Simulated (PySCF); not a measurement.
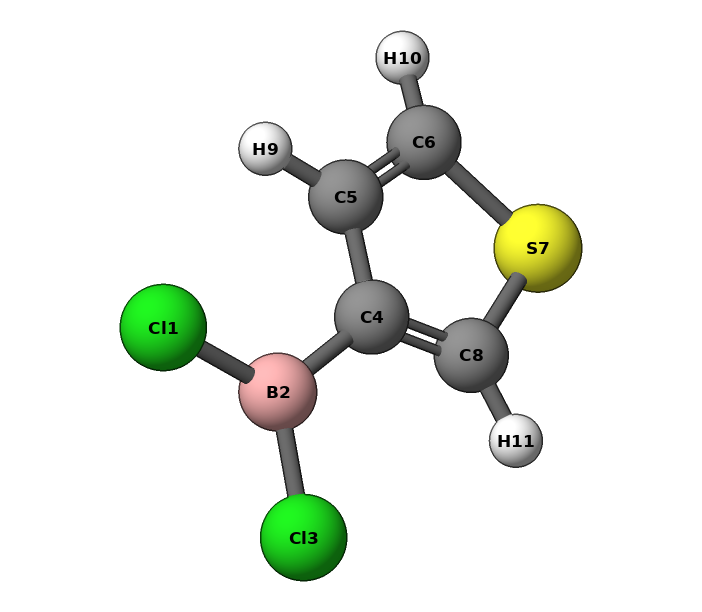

The questions are on isotropic NMR shieldings of the Cl atoms. Geometry: a frame of a GFN2-xTB molecular-dynamics simulation, not a minimum. Method: GIAO PBE0/pcSseg-1 NMR shielding, non-relativistic, gas phase (PySCF 2.14.0).

List the isotropic NMR shieldings of the Cl atoms.

```json
{"atom": "Cl1", "σ (ppm)": "731.4"}
{"atom": "Cl3", "σ (ppm)": "719.4"}
```

The PBE0/pcSseg-1 NMR shielding run behind this (11 atoms in its input) took 55 s of wall time on one thread (processor not recorded).
